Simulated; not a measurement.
Geometry relaxation, with input and output: HgPb2Se3 (part 1 of 2)

HgPb2Se3 (P1, 6 atoms in the cell), computed with DFT, PBEsol, plane waves, PAW, no spin polarisation.

The structure was built on a prototype by a generator; it need not be a known phase.

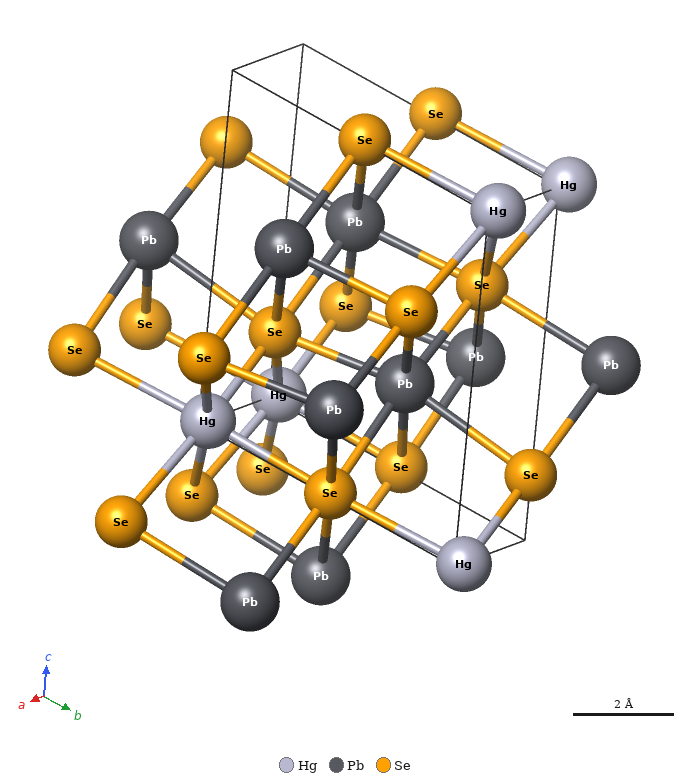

Fig. 1: The input geometry (ball-and-stick view of the cell of the calculation, set on other vectors, seen slightly off an axis; bonded neighbours outside the cell are drawn too). An atom can appear more than once, as a periodic image.

### The input
```yaml
crystal:
  lattice:
    - [-2.1043507138, 3.0509369577, 6.2215081388]
    - [2.1433129018, -3.0515252045, 6.2349246517]
    - [2.079797718, 3.0344826982, -6.2217937542]
  atoms:
    - { symbol: Hg, position: [0.0362672323, 0.0012287451, 0.0155981722] }
    - { symbol: Pb, position: [0.6684851266, 0.6712191729, -0.0195270663] }
    - { symbol: Pb, position: [0.3390048926, 0.3261758907, 0.008551459] }
    - { symbol: Se, position: [0.5101494247, -0.0212573223, 0.4810103618] }
    - { symbol: Se, position: [0.1662498833, 0.6624576486, 0.5275213832] }
    - { symbol: Se, position: [0.8353369131, 0.337006715, 0.4921716307] }
kpoints:
  mp_grid: { grid: [6, 6, 6] }
hamiltonian:
  xc: pbesol
scf:
  occupations: { method: fermi_dirac, width: 0.05 }
relax:
  f_tol: 0.01
  cell: {}
  max_steps: 120
output:
  write_density: true
  write_potential: true
  elf: true
  volumetric_format: npy
```

Hardware: 2 threads of Arm Neoverse V2, 24 GiB of memory available, shared host.

Command:
```bash
dft run input.yaml --threads 2 --pin off --max-ram 2211MiB --backend cpu --events-out ev --progress --plain --runs-dir out
```

### The program's output
```
Engine: dft, aarch64-unknown-linux-gnu
Pseudopotentials: kind: paw
Pseudopotential: Hg, paw, valence charge 20, recommended cutoff 420 eV (normal), Hg.paw
Pseudopotential: Pb, paw, valence charge 14, recommended cutoff 420 eV (normal), Pb.paw
Pseudopotential: Se, paw, valence charge 16, recommended cutoff 420 eV (normal), Se.paw
Functional definition: PBEsol
  exchange = pbesol_x
  correlation = pbesol_c
Crystal: 6 atoms, lattice volume = 160.057 Å³
Basis set: ecut = 420 eV, 3105 PW (Γ), exchange–correlation on 100×100×100 points (8 copies of the dense FFT grid, shifted against one another)
Bands: 58, of which v1, the nominal top of the filled ones, is band 48 counted from 1 (47 counted from 0)
Symmetry: 1 space group operations
Space group: P1 (ITA 1), of the structure as read, at distance tolerance 5.4e-5 Å
k-points: 112 of 216 (time reversal used)
Non-local potential: Hg, projectors of the file, l = 0: 3, l = 1: 2, l = 2: 2, l = 3: 1
Non-local potential: Pb, projectors of the file, l = 0: 2, l = 1: 2, l = 2: 2, l = 3: 2
Non-local potential: Se, projectors of the file, l = 0: 2, l = 1: 2, l = 2: 3, l = 3: 1
PAW form: soft (Blöchl's): semilocal exchange-correlation on the pseudo side does not see the compensation charge
PAW frozen core: Hg, regenerated for the run's functional, and the local potential with it (the file was generated under x = pbe(κ = 0.804, μ = 0.2195149727645171), c = pbe(β = 0.06672455060314922))
PAW frozen core: Pb, regenerated for the run's functional, and the local potential with it (the file was generated under x = pbe(κ = 0.804, μ = 0.2195149727645171), c = pbe(β = 0.06672455060314922))
PAW frozen core: Se, regenerated for the run's functional, and the local potential with it (the file was generated under x = pbe(κ = 0.804, μ = 0.2195149727645171), c = pbe(β = 0.06672455060314922))
PAW one-centre angular grid: Hg, 590 points (default); XC on 64 Gauss nodes
PAW one-centre angular grid: Pb, 590 points (default); XC on 64 Gauss nodes
PAW one-centre angular grid: Se, 590 points (default); XC on 64 Gauss nodes
Initial density: superposition of atomic densities (neutral atoms: chi_scale 0, normalization atom), corrected by the library's trained network
Initial wavefunctions: pseudopotential atomic-orbital guess
Functional: x = pbesol(κ = 0.804, μ = 0.12345679012345678), c = pbesol(β = 0.046)
SCF iter   1: F=—  HF=-53452.532995 eV  |F-HF|=—  |Δ(HF+E_count)|=         —  Δρ=3.04e-3  dr2=2.84e-2  ethr=1.77e-3  ⟨swp⟩=6.6  Hψ=23647  notcnv=0  defer=47
preconditioner: auto → Kerker (q_TF=auto, 2.505 Å⁻¹)  [metal: Δε(μ)=0.053 eV  Ē_g=13.409 eV  σ=0.050 eV  W_gap=0.26  n_scr=38 (ndim 8)  ℏωp=22.4 eV  f_vac=0.027  D(μ)=0.61/eV (n_scr^D=0)]
SCF iter   2: F=—  HF=-53452.529193 eV  |F-HF|=—  |Δ(HF+E_count)|=   3.80e-3  Δρ=1.68e-3  dr2=8.89e-3  ethr=2.96e-5  ⟨swp⟩=2.9  Hψ=12616  notcnv=0  defer=170
SCF iter   3: F=—  HF=-53452.527289 eV  |F-HF|=—  |Δ(HF+E_count)|=   1.90e-3  Δρ=5.67e-4  dr2=1.34e-3  ethr=9.26e-6  ⟨swp⟩=2.3  Hψ=8455  notcnv=0  defer=170
SCF iter   4: F=—  HF=-53452.527040 eV  |F-HF|=—  |Δ(HF+E_count)|=   2.49e-4  Δρ=2.45e-4  dr2=1.89e-4  ethr=1.39e-6  ⟨swp⟩=2.1  Hψ=9431  notcnv=0  defer=170
SCF iter   5: F=—  HF=-53452.527033 eV  |F-HF|=—  |Δ(HF+E_count)|=   6.96e-6  Δρ=6.53e-5  dr2=1.51e-5  ethr=1.97e-7  ⟨swp⟩=2.0  Hψ=11094  notcnv=0  defer=170
SCF iter   6: F=—  HF=-53452.527011 eV  |F-HF|=—  |Δ(HF+E_count)|=   2.25e-5  Δρ=2.78e-5  dr2=3.07e-6  ethr=1.57e-8  ⟨swp⟩=2.0  Hψ=11124  notcnv=0  defer=170
SCF iter   7: F=—  HF=-53452.527011 eV  |F-HF|=—  |Δ(HF+E_count)|=   1.80e-7  Δρ=1.30e-5  dr2=6.23e-7  ethr=3.20e-9  ⟨swp⟩=2.0  Hψ=10565  notcnv=0  defer=170
SCF iter   8: F=—  HF=-53452.527011 eV  |F-HF|=—  |Δ(HF+E_count)|=   2.30e-7  Δρ=5.49e-6  dr2=1.23e-7  ethr=6.49e-10  ⟨swp⟩=2.0  Hψ=10565  notcnv=0  defer=170
SCF iter   9: F=-53452.527011 eV  HF=-53452.527011 eV  |F-HF|=1.12e-8  |Δ(HF+E_count)|=   7.23e-9  Δρ=2.24e-6  dr2=2.13e-8  ethr=1.04e-10  ⟨swp⟩=8.0  Hψ=39536  notcnv=0
SCF 1 converged in 9 iterations: F = -53452.527011 eV  dr2 = 2.13e-8
  greatest PAW one-centre occupation: 1.000 electrons in one spin orbital (limit 2), on the Hg atom at site 0 (counted from 0), in its partial waves of l = 0
relax step   1: F+E_penalty+E_count = -53452.52701064 eV  Δ(F+E_penalty+E_count) = +0.000e0 eV  max|allowed force component| = 6.047e-1 eV/Å  Δτ_max = 0.0000 Å  P = +0.385 GPa  Ω = 160.057 Å³  (9 SCF iters, dr2 threshold 1.00e-7 eV, accepted)
Crystal: 6 atoms, lattice volume = 159.904 Å³
Basis set: ecut = 420 eV, 3113 PW (Γ), exchange–correlation on 100×100×100 points (8 copies of the dense FFT grid, shifted against one another)
Initial density: handed on by an earlier stage of this run
Initial wavefunctions: those handed on with the density
iter 1 solved again at ethr=1.19e-4 eV; its pass at ethr=3.10e-3 eV (dr2=1.14e-1 eV) is discarded
SCF iter   1: F=—  HF=-53452.662966 eV  |F-HF|=—  |Δ(HF+E_count)|=         —  Δρ=7.06e-3  dr2=1.13e-1  ethr=1.19e-4  ⟨swp⟩=2.4  Hψ=30639  notcnv=0
preconditioner: auto → Kerker (q_TF=auto, 2.506 Å⁻¹)  [metal: Δε(μ)=0.099 eV  Ē_g=13.426 eV  σ=0.050 eV  W_gap=0.39  n_scr=38 (ndim 8)  ℏωp=22.4 eV  f_vac=0.024  D(μ)=0.60/eV (n_scr^D=0)]
SCF iter   2: F=—  HF=-53452.644656 eV  |F-HF|=—  |Δ(HF+E_count)|=   1.83e-2  Δρ=4.00e-3  dr2=5.07e-2  ethr=1.18e-4  ⟨swp⟩=2.0  Hψ=7603  notcnv=0
SCF iter   3: F=—  HF=-53452.633738 eV  |F-HF|=—  |Δ(HF+E_count)|=   1.09e-2  Δρ=1.03e-3  dr2=6.21e-3  ethr=5.29e-5  ⟨swp⟩=3.1  Hψ=12519  notcnv=0
SCF iter   4: F=—  HF=-53452.632770 eV  |F-HF|=—  |Δ(HF+E_count)|=   9.68e-4  Δρ=4.44e-4  dr2=7.08e-4  ethr=6.46e-6  ⟨swp⟩=2.0  Hψ=11425  notcnv=0
SCF iter   5: F=—  HF=-53452.632411 eV  |F-HF|=—  |Δ(HF+E_count)|=   3.59e-4  Δρ=2.17e-4  dr2=1.89e-4  ethr=7.37e-7  ⟨swp⟩=2.0  Hψ=11426  notcnv=0
SCF iter   6: F=—  HF=-53452.632407 eV  |F-HF|=—  |Δ(HF+E_count)|=   4.17e-6  Δρ=7.23e-5  dr2=2.16e-5  ethr=1.97e-7  ⟨swp⟩=2.0  Hψ=8060  notcnv=0
SCF iter   7: F=—  HF=-53452.632406 eV  |F-HF|=—  |Δ(HF+E_count)|=   1.35e-7  Δρ=2.67e-5  dr2=2.70e-6  ethr=2.25e-8  ⟨swp⟩=2.2  Hψ=9419  notcnv=0
SCF iter   8: F=—  HF=-53452.632406 eV  |F-HF|=—  |Δ(HF+E_count)|=   4.91e-8  Δρ=1.24e-5  dr2=6.37e-7  ethr=6.25e-10  ⟨swp⟩=9.8  Hψ=56546  notcnv=0
SCF iter   9: F=-53452.632406 eV  HF=-53452.632406 eV  |F-HF|=6.84e-8  |Δ(HF+E_count)|=   3.09e-7  Δρ=6.69e-6  dr2=1.80e-7  ethr=6.25e-10  ⟨swp⟩=9.1  Hψ=55352  notcnv=0
SCF 2 converged in 9 iterations: F = -53452.632406 eV  dr2 = 1.80e-7
relax step   2: F+E_penalty+E_count = -53452.63240607 eV  Δ(F+E_penalty+E_count) = -1.054e-1 eV  max|allowed force component| = 6.022e-1 eV/Å  Δτ_max = 0.1907 Å  P = +0.108 GPa  Ω = 159.904 Å³  energy of the carried Pulay correction = +1.989e-5 eV  (9 SCF iters, dr2 threshold 6.00e-7 eV, accepted)
Crystal: 6 atoms, lattice volume = 158.827 Å³
Basis set: ecut = 420 eV, 3081 PW (Γ), exchange–correlation on 100×100×100 points (8 copies of the dense FFT grid, shifted against one another)
iter 1 solved again at ethr=6.87e-5 eV; its pass at ethr=3.10e-3 eV (dr2=6.60e-2 eV) is discarded
SCF iter   1: F=—  HF=-53452.717720 eV  |F-HF|=—  |Δ(HF+E_count)|=         —  Δρ=7.54e-3  dr2=6.80e-2  ethr=6.87e-5  ⟨swp⟩=2.4  Hψ=29805  notcnv=0
preconditioner: auto → Kerker (q_TF=auto, 2.509 Å⁻¹)  [metal: Δε(μ)=0.025 eV  Ē_g=13.456 eV  σ=0.050 eV  W_gap=0.13  n_scr=38 (ndim 8)  ℏωp=22.4 eV  f_vac=0.020  D(μ)=0.44/eV (n_scr^D=0)]
SCF iter   2: F=—  HF=-53452.702844 eV  |F-HF|=—  |Δ(HF+E_count)|=   1.49e-2  Δρ=4.01e-3  dr2=2.14e-2  ethr=6.87e-5  ⟨swp⟩=2.0  Hψ=9163  notcnv=0
SCF iter   3: F=—  HF=-53452.697776 eV  |F-HF|=—  |Δ(HF+E_count)|=   5.07e-3  Δρ=5.71e-4  dr2=1.23e-3  ethr=2.23e-5  ⟨swp⟩=2.0  Hψ=9197  notcnv=0
SCF iter   4: F=—  HF=-53452.697648 eV  |F-HF|=—  |Δ(HF+E_count)|=   1.27e-4  Δρ=1.84e-4  dr2=2.01e-4  ethr=1.28e-6  ⟨swp⟩=2.0  Hψ=11425  notcnv=0
SCF iter   5: F=—  HF=-53452.697557 eV  |F-HF|=—  |Δ(HF+E_count)|=   9.12e-5  Δρ=1.15e-4  dr2=5.10e-5  ethr=2.09e-7  ⟨swp⟩=2.0  Hψ=11424  notcnv=0
SCF iter   6: F=—  HF=-53452.697553 eV  |F-HF|=—  |Δ(HF+E_count)|=   3.87e-6  Δρ=4.13e-5  dr2=7.75e-6  ethr=5.31e-8  ⟨swp⟩=2.0  Hψ=11202  notcnv=0
SCF iter   7: F=—  HF=-53452.697553 eV  |F-HF|=—  |Δ(HF+E_count)|=   1.27e-7  Δρ=1.70e-5  dr2=9.77e-7  ethr=8.08e-9  ⟨swp⟩=2.1  Hψ=8020  notcnv=0
SCF iter   8: F=-53452.697553 eV  HF=-53452.697553 eV  |F-HF|=2.10e-7  |Δ(HF+E_count)|=   6.36e-8  Δρ=7.09e-6  dr2=1.61e-7  ethr=6.25e-10  ⟨swp⟩=9.0  Hψ=55205  notcnv=0
SCF 3 converged in 8 iterations: F = -53452.697553 eV  dr2 = 1.61e-7
relax step   3: F+E_penalty+E_count = -53452.69755308 eV  Δ(F+E_penalty+E_count) = -6.515e-2 eV  max|allowed force component| = 1.776e-1 eV/Å  Δτ_max = 0.1407 Å  P = +0.550 GPa  Ω = 158.827 Å³  energy of the carried Pulay correction = +1.604e-4 eV  (8 SCF iters, dr2 threshold 6.00e-7 eV, accepted)
Crystal: 6 atoms, lattice volume = 160.867 Å³
Basis set: ecut = 420 eV, 3139 PW (Γ), exchange–correlation on 100×100×100 points (8 copies of the dense FFT grid, shifted against one another)
iter 1 solved again at ethr=5.69e-6 eV; its pass at ethr=3.10e-3 eV (dr2=5.46e-3 eV) is discarded
SCF iter   1: F=—  HF=-53452.711367 eV  |F-HF|=—  |Δ(HF+E_count)|=         —  Δρ=1.98e-3  dr2=5.47e-3  ethr=5.69e-6  ⟨swp⟩=1.8  Hψ=29282  notcnv=0
preconditioner: auto → Kerker (q_TF=auto, 2.503 Å⁻¹)  [metal: Δε(μ)=0.046 eV  Ē_g=13.397 eV  σ=0.050 eV  W_gap=0.22  n_scr=38 (ndim 8)  ℏωp=22.3 eV  f_vac=0.023  D(μ)=0.41/eV (n_scr^D=0)]
SCF iter   2: F=—  HF=-53452.710250 eV  |F-HF|=—  |Δ(HF+E_count)|=   1.12e-3  Δρ=1.06e-3  dr2=2.00e-3  ethr=5.69e-6  ⟨swp⟩=1.0  Hψ=6496  notcnv=0
SCF iter   3: F=—  HF=-53452.709821 eV  |F-HF|=—  |Δ(HF+E_count)|=   4.29e-4  Δρ=2.15e-4  dr2=2.35e-4  ethr=2.09e-6  ⟨swp⟩=2.0  Hψ=10901  notcnv=0
SCF iter   4: F=—  HF=-53452.709776 eV  |F-HF|=—  |Δ(HF+E_count)|=   4.45e-5  Δρ=8.34e-5  dr2=3.24e-5  ethr=2.45e-7  ⟨swp⟩=2.0  Hψ=11425  notcnv=0
SCF iter   5: F=—  HF=-53452.709761 eV  |F-HF|=—  |Δ(HF+E_count)|=   1.49e-5  Δρ=4.20e-5  dr2=8.08e-6  ethr=3.37e-8  ⟨swp⟩=2.0  Hψ=11426  notcnv=0
SCF iter   6: F=—  HF=-53452.709761 eV  |F-HF|=—  |Δ(HF+E_count)|=   2.18e-7  Δρ=1.70e-5  dr2=9.90e-7  ethr=8.41e-9  ⟨swp⟩=2.0  Hψ=11426  notcnv=0
SCF iter   7: F=-53452.709761 eV  HF=-53452.709761 eV  |F-HF|=8.94e-8  |Δ(HF+E_count)|=   1.64e-8  Δρ=5.98e-6  dr2=1.53e-7  ethr=6.25e-10  ⟨swp⟩=9.0  Hψ=53876  notcnv=0
SCF 4 converged in 7 iterations: F = -53452.709761 eV  dr2 = 1.53e-7
  Residual-converged pass: ⟨swp⟩=1.0  Hψ=6945  notcnv=0  max |occ|·‖R‖ = 7.1e-9 eV (tolerance 1.0e-8 eV)  dr2=1.53e-7  dr2_onsite=4.07e-8  max |Δocc| = 1.1e-11
relax step   4: F+E_penalty+E_count = -53452.70976114 eV  Δ(F+E_penalty+E_count) = -1.221e-2 eV  max|allowed force component| = 7.973e-2 eV/Å  Δτ_max = 0.0429 Å  P = -0.271 GPa  Ω = 160.867 Å³  energy of the carried Pulay correction = -1.045e-4 eV  (7 SCF iters, dr2 threshold 6.00e-7 eV, accepted)
Crystal: 6 atoms, lattice volume = 159.826 Å³
Basis set: ecut = 420 eV, 3111 PW (Γ), exchange–correlation on 100×100×100 points (8 copies of the dense FFT grid, shifted against one another)
iter 1 solved again at ethr=2.07e-6 eV; its pass at ethr=3.10e-3 eV (dr2=1.99e-3 eV) is discarded
SCF iter   1: F=—  HF=-53452.713309 eV  |F-HF|=—  |Δ(HF+E_count)|=         —  Δρ=1.30e-3  dr2=2.07e-3  ethr=2.07e-6  ⟨swp⟩=2.8  Hψ=28779  notcnv=0
preconditioner: auto → Kerker (q_TF=auto, 2.506 Å⁻¹)  [metal: Δε(μ)=0.044 eV  Ē_g=13.418 eV  σ=0.050 eV  W_gap=0.21  n_scr=38 (ndim 8)  ℏωp=22.4 eV  f_vac=0.021  D(μ)=0.42/eV (n_scr^D=0)]
SCF iter   2: F=—  HF=-53452.712864 eV  |F-HF|=—  |Δ(HF+E_count)|=   4.45e-4  Δρ=6.83e-4  dr2=6.03e-4  ethr=2.07e-6  ⟨swp⟩=2.0  Hψ=6982  notcnv=0
SCF iter   3: F=—  HF=-53452.712742 eV  |F-HF|=—  |Δ(HF+E_count)|=   1.22e-4  Δρ=1.01e-4  dr2=3.54e-5  ethr=6.28e-7  ⟨swp⟩=2.6  Hψ=10281  notcnv=0
SCF iter   4: F=—  HF=-53452.712704 eV  |F-HF|=—  |Δ(HF+E_count)|=   3.80e-5  Δρ=4.92e-5  dr2=8.16e-6  ethr=3.69e-8  ⟨swp⟩=2.2  Hψ=10917  notcnv=0
SCF iter   5: F=—  HF=-53452.712701 eV  |F-HF|=—  |Δ(HF+E_count)|=   3.74e-6  Δρ=2.14e-5  dr2=1.84e-6  ethr=8.50e-9  ⟨swp⟩=2.0  Hψ=11313  notcnv=0
SCF iter   6: F=-53452.712701 eV  HF=-53452.712701 eV  |F-HF|=1.20e-7  |Δ(HF+E_count)|=   7.37e-8  Δρ=8.18e-6  dr2=2.13e-7  ethr=4.14e-10  ⟨swp⟩=7.0  Hψ=46291  notcnv=0
SCF 5 converged in 6 iterations: F = -53452.712701 eV  dr2 = 2.13e-7
relax step   5: F+E_penalty+E_count = -53452.71270064 eV  Δ(F+E_penalty+E_count) = -2.940e-3 eV  max|allowed force component| = 8.932e-3 eV/Å  Δτ_max = 0.0232 Å  P = +0.011 GPa  Ω = 159.826 Å³  energy of the carried Pulay correction = +2.993e-5 eV  (6 SCF iters, dr2 threshold 3.97e-7 eV, accepted)
Initial wavefunctions: pseudopotential atomic-orbital guess (no wavefunctions were taken with the density)
iter 1 solved again at ethr=6.69e-8 eV; its pass at ethr=3.10e-3 eV (dr2=6.42e-5 eV) is discarded
SCF iter   1: F=—  HF=-53452.712442 eV  |F-HF|=—  |Δ(HF+E_count)|=         —  Δρ=1.67e-4  dr2=1.16e-6  ethr=6.69e-8  ⟨swp⟩=3.6  Hψ=40784  notcnv=0
preconditioner: auto → Kerker (q_TF=auto, 2.506 Å⁻¹)  [metal: Δε(μ)=0.045 eV  Ē_g=13.420 eV  σ=0.050 eV  W_gap=0.22  n_scr=38 (ndim 8)  ℏωp=22.4 eV  f_vac=0.021  D(μ)=0.42/eV (n_scr^D=0)]
SCF iter   2: F=—  HF=-53452.712607 eV  |F-HF|=—  |Δ(HF+E_count)|=   1.65e-4  Δρ=8.49e-5  dr2=3.60e-7  ethr=1.21e-9  ⟨swp⟩=2.1  Hψ=10917  notcnv=0
SCF iter   3: F=—  HF=-53452.712668 eV  |F-HF|=—  |Δ(HF+E_count)|=   6.10e-5  Δρ=4.60e-6  dr2=4.03e-8  ethr=3.75e-10  ⟨swp⟩=1.8  Hψ=7179  notcnv=0
SCF iter   4: F=—  HF=-53452.712668 eV  |F-HF|=—  |Δ(HF+E_count)|=   7.93e-8  Δρ=2.75e-6  dr2=2.01e-8  ethr=4.20e-11  ⟨swp⟩=2.0  Hψ=9467  notcnv=0
SCF iter   5: F=—  HF=-53452.712668 eV  |F-HF|=—  |Δ(HF+E_count)|=   3.84e-8  Δρ=4.99e-7  dr2=1.04e-9  ethr=2.09e-11  ⟨swp⟩=2.0  Hψ=7924  notcnv=0
SCF iter   6: F=—  HF=-53452.712668 eV  |F-HF|=—  |Δ(HF+E_count)|=  1.46e-11  Δρ=2.01e-7  dr2=7.38e-11  ethr=1.09e-12  ⟨swp⟩=2.0  Hψ=8370  notcnv=0
SCF iter   7: F=-53452.712668 eV  HF=-53452.712668 eV  |F-HF|=0.00e0  |Δ(HF+E_count)|=  1.46e-11  Δρ=6.12e-8  dr2=1.10e-11  ethr=1.00e-12  ⟨swp⟩=6.1  Hψ=28813  notcnv=0
SCF 6 converged in 7 iterations: F = -53452.712668 eV  dr2 = 1.10e-11
relax step   6: F+E_penalty+E_count = -53452.71266795 eV  Δ(F+E_penalty+E_count) = +3.269e-5 eV  max|allowed force component| = 9.020e-3 eV/Å  Δτ_max = 0.0000 Å  P = +0.011 GPa  Ω = 159.826 Å³  stress off target by 3.18e-2 GPa  SCF on the basis re-selected at this cell (its energy is not comparable with the rows above)  (7 SCF iters)
```

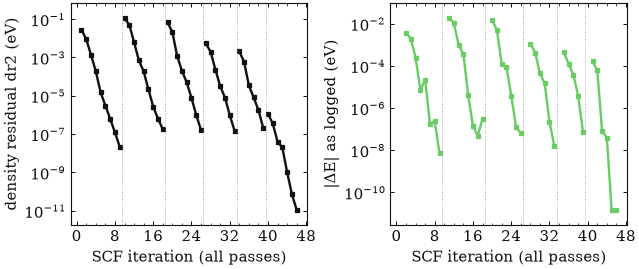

Fig. 2: Convergence of the self-consistent field: density residual dr2 and size of the energy change against the SCF iteration. The dotted lines part the SCF passes of the relaxation: geometry steps, rejected trials and re-solves on a re-selected basis. The 6 passes take 6 to 9 iterations each, 46 in all.

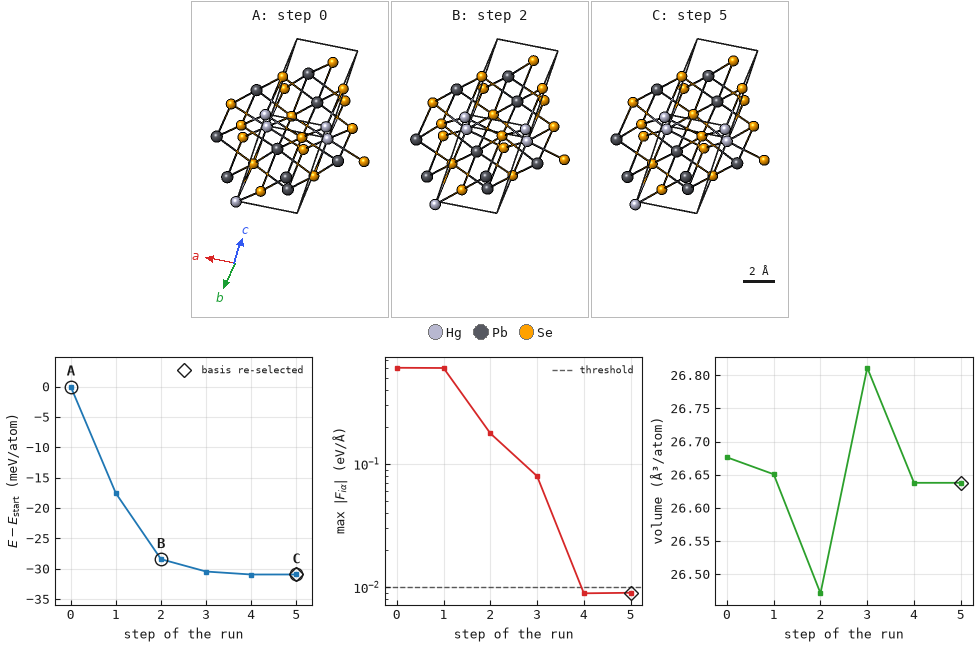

Fig. 3: Frames of the relaxation (ball-and-stick view of the reduced cell, with bonded neighbours outside it, seen at an oblique angle) above the curves, on which the letters mark them (the first geometry is step 0 here and step 1 in the log).

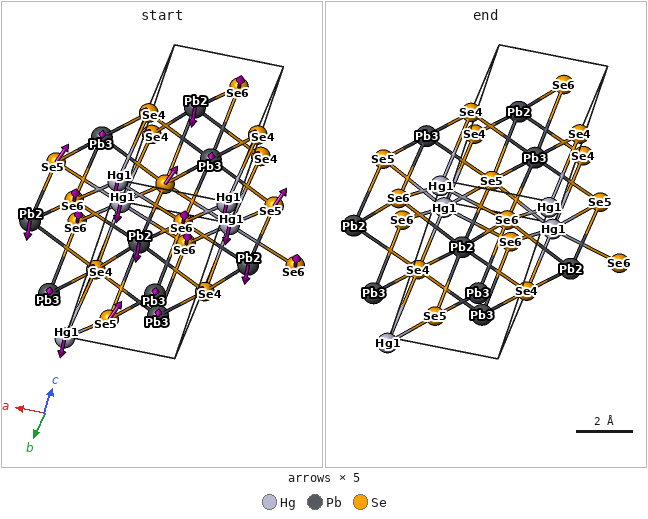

Fig. 4: Before (left) and after (right) the relaxation, at one scale (ball-and-stick view of the reduced cell, with bonded neighbours outside it, seen at an oblique angle). The pink arrows give the displacements (without the part carried along by the change of the cell), magnified 5 times. The largest move relative to the cell is that of Se5, 0.17 Å. Largest moves by element: Se 0.17 Å, Hg 0.16 Å, Pb 0.15 Å. The drawn cell changes as follows: a 4.223 → 4.198 Å (−0.6 %), b 6.085 → 6.107 Å (+0.3 %), c 7.228 → 7.242 Å (+0.2 %), α 114.8° → 115.0°, γ 90.5° → 90.0°; the volume changes by −0.1 %. Among the contacts that change: Pb2–Se5 3.226 → 2.963 Å, Hg1–Se6 3.015 → 2.820 Å, Pb2–Se6 2.883 → 3.072 Å, Hg1–Se5 2.658 → 2.819 Å. Among the angles that change: Hg1–Se5–Pb2 95.0° → 86.3°, Se5–Hg1–Se6 173.7° → 166.8°, Se4–Hg1–Se5 90.4° → 83.5°. The space group (tolerance 0.01 Å) goes from P1 (No. 1) to C2 (No. 5). The energy falls by 30.9 meV per atom in 4 geometry steps. The largest force component goes from 0.6 to 0.009 eV/Å. Pressure: 0.39 GPa at the start and 0.01 GPa at the end. A last SCF at the same geometry on a re-selected plane-wave basis shifts the energy by +0.0 meV per atom. (Atoms are counted from 1 in the order of the input.)

The PBEsol relaxation behind this (6 atoms in its input) took 5.1 min on 2 threads of Arm Neoverse V2. The machine was shared with other jobs. The program was a development build.
